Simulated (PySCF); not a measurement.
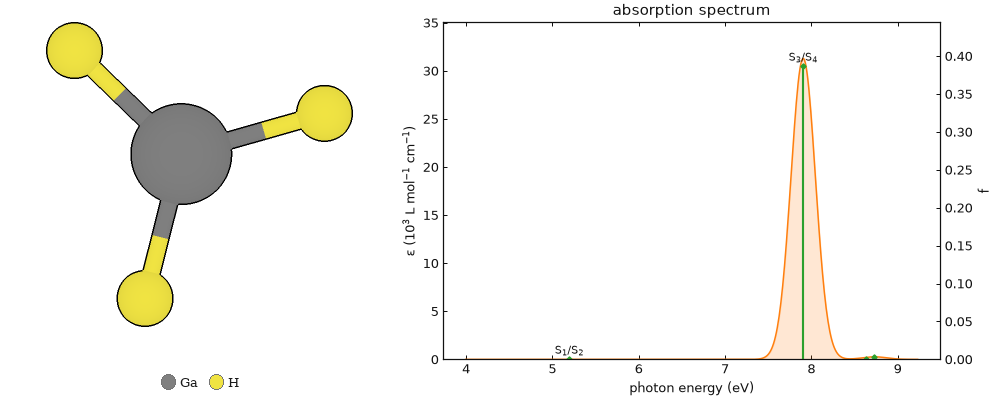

Computed absorption of GaH₃ (gallium hydride (gah3)), SMILES [GaH3], singlet. Vertical TDDFT excitations, PBE0/def2-SVPD, PySCF 2.14.0, at a GFN2-xTB geometry (no frequency check), gas phase. The lowest 6 singlet states are shown; each is broadened by a Gaussian of 1/e half-width 0.20 eV. Sticks give oscillator strengths (right axis). States within 0.01 eV of each other are merged, with their strengths summed. The highest state may be half of a pair whose partner wasn't computed.

Does any vertical transition fall in the visible?

No singlet lies below 3.1 eV (beyond 400 nm), so at this level no vertical transition falls in the visible.

List the transitions behind the spectrum.

```csv
state,E (eV),λ (nm),f,main character
S1/S2,5.20,239,0.000,HOMO/HOMO−1 → LUMO
S3/S4,7.91,157,0.387,HOMO/HOMO−1 → LUMO+1
S5,8.63,144,0.000,HOMO → LUMO+4 (50 %)
S6,8.73,142,0.003,HOMO → LUMO+2 (75 %)
```

Note: states above the negative HOMO energy depend on the basis; the tight-binding geometry is rougher than a DFT one and adds to the error; core orbitals are frozen in the response.

Cost: the TDDFT PBE0/def2-SVPD run behind this (4 atoms in its input) took 3.5 s on one thread of Arm Neoverse N1, with a peak memory of 0.28 GiB. The host was shared with other jobs.
